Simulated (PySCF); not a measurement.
C$_{2}$H$_{6}$AtCl (At(CH3)2(Cl))

```yaml
atoms:
  - { symbol: At, position_ang: [-0.2555, 0.3225, -0.0168] }
  - { symbol: C, position_ang: [2.0159, 0.3903, -0.2387] }
  - { symbol: H, position_ang: [2.2350, 0.7540, -1.2577] }
  - { symbol: H, position_ang: [2.4035, 1.0553, 0.5525] }
  - { symbol: H, position_ang: [2.2513, -0.6787, -0.0834] }
  - { symbol: C, position_ang: [-0.3008, 2.6774, -0.3840] }
  - { symbol: H, position_ang: [0.1018, 2.8892, -1.3919] }
  - { symbol: H, position_ang: [-1.3658, 2.9728, -0.3188] }
  - { symbol: H, position_ang: [0.2913, 3.1759, 0.4059] }
  - { symbol: Cl, position_ang: [0.1488, -2.3579, 0.3604] }
```

Core potentials replace the inner electrons of At.

The calculation used RKS BP86, At def2-SVP with ECP60, C def2-SVP, H def2-SVP, Cl def2-SVP; non-relativistic Hamiltonian with scalar-relativistic core potentials where named; density fitting in PySCF.

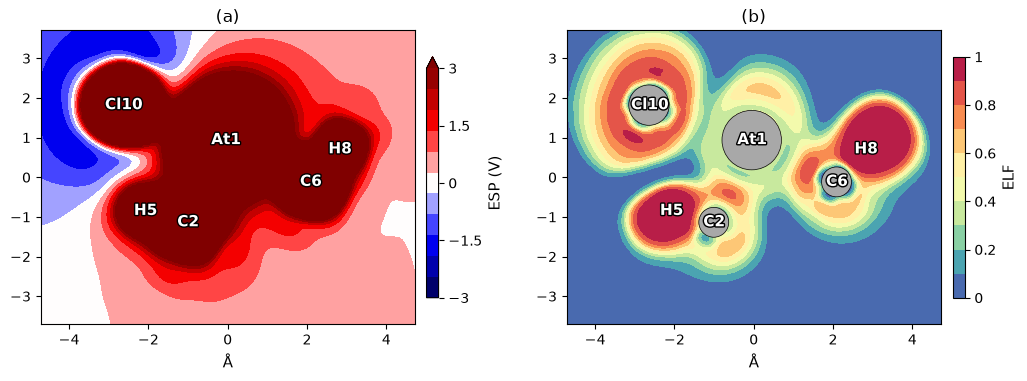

Figure 1. (a) electrostatic potential; (b) ELF on the plane of atoms C2, At1 and C6. Grey discs cover the atomic cores in the ELF map.

Q: Describe what can be read from this map.

A: The plane passes through At, C, H and Cl nuclei.
C–At (2.28 Å): the ELF peaks at about 0.80 between the atoms; a covalent bond.
At–Cl (2.74 Å): the ELF peaks at about 0.85 in the valence shell of Cl, 0.9 Å from its nucleus, and is about 0.30 at the midpoint.
C–H (1.11 Å): the ELF climbs to about 1 towards the hydrogen, as it does in any bond to H: a covalent bond by its length.
C–At (2.38 Å): the ELF peaks at about 0.85 between the atoms: localised, covalent bonding.
The ELF also peaks beside Cl10, away from the bonds: lone-pair regions.
In this plane, outside the dense part of the molecule, the potential is most negative (−1.9 V) near Cl10.

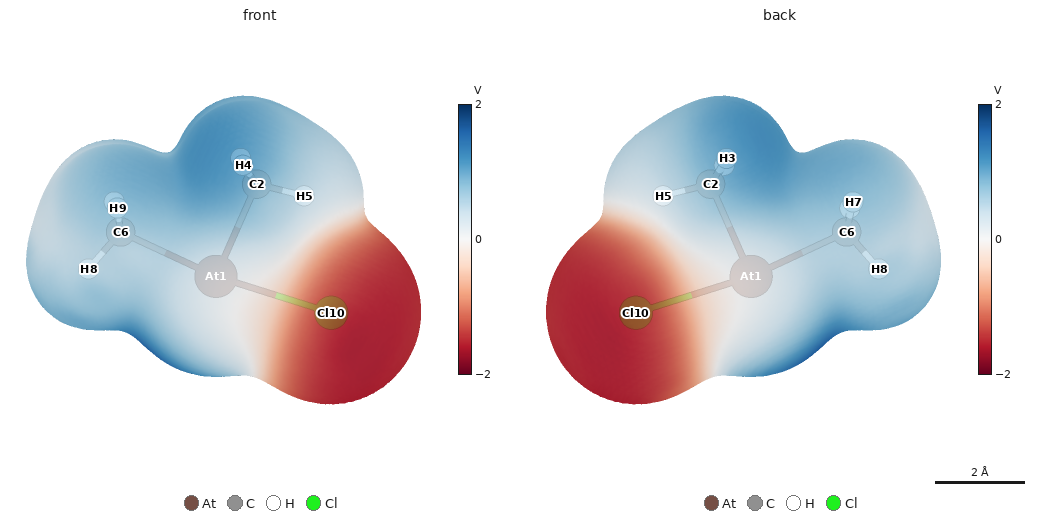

Figure 2. The electrostatic potential painted on the density surface at 0.001 e/bohr³, seen from the front and from behind; the colour scale runs from red (negative) to blue (positive).

Q: Which sites attract a positive test charge, and which a negative one?

A: A positive charge is drawn to the negative regions and a negative charge to the positive ones. The most negative region (about −1.6 V) lies over Cl10, the most positive (about +1.6 V) over At1.

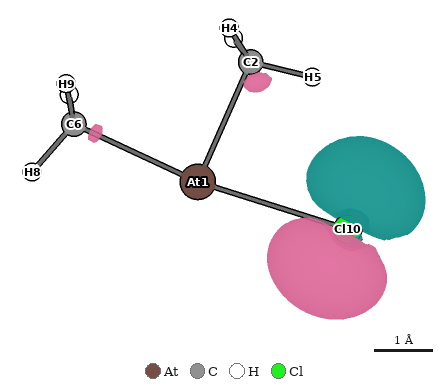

Figure 3. The HOMO−1 at ±0.15 Å⁻³ᐟ² (teal and pink are the two phases), seen across its widest extent.

Q: Describe this orbital and give its energy.

A: Its weight (Hirshfeld) is mainly on Cl10 (about 90 %); largely a lone pair of Cl10. Its energy is −5.49 eV.

The PySCF run behind this (10 atoms in its input) took 13 s (wall time) on 2 threads of Arm Neoverse V2. The host was shared with other jobs, which can slow a run.
